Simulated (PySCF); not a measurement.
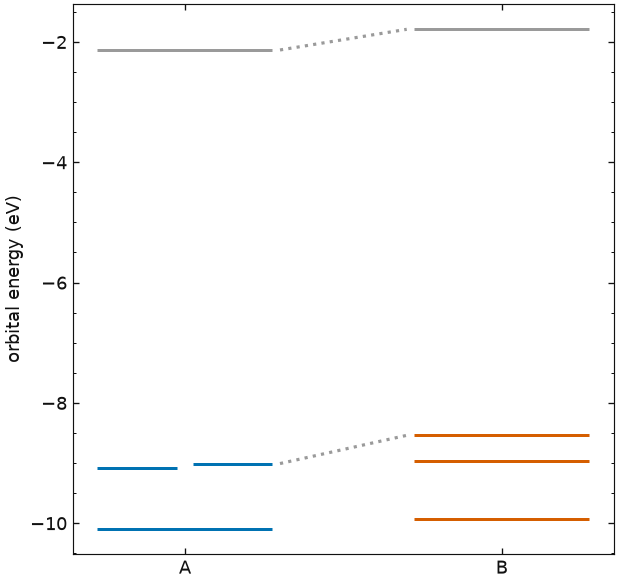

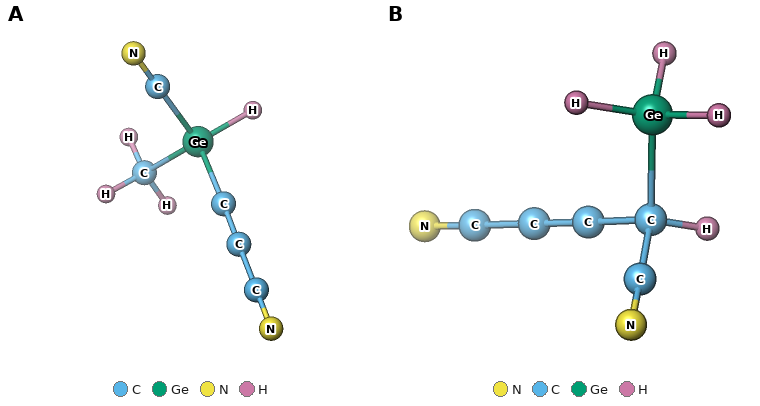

Related molecules: A is C₅H₄GeN₂, SMILES [CH3][Ge@@H]([C]#N)[C]#CC#N, singlet; B is C₅H₄GeN₂, SMILES N#CC#C[C@@H]([GeH3])C#N, singlet. Frontier orbital energies, PBE0/def2-SVPD in PySCF, at a GFN2-xTB geometry (no frequency check); drawn are at most three filled levels and, in grey, the LUMO with any level within 0.03 eV of it; dotted lines join the HOMOs and the LUMOs.

> What does the change do to the frontier levels?

From A to B the HOMO rises by 0.47 eV and the LUMO rises by 0.34 eV, so the separation goes from 6.88 to 6.75 eV.

Limits of at least one run: the tight-binding geometry is rougher than a DFT one and adds to the error.

Timing: of two timed runs behind this (TDDFT PBE0/def2-SVPD; inputs of 12 atoms), the shorter took 77 s of wall time and the longer 88 s, on one thread of Arm Neoverse N1. The hosts were shared with other jobs.
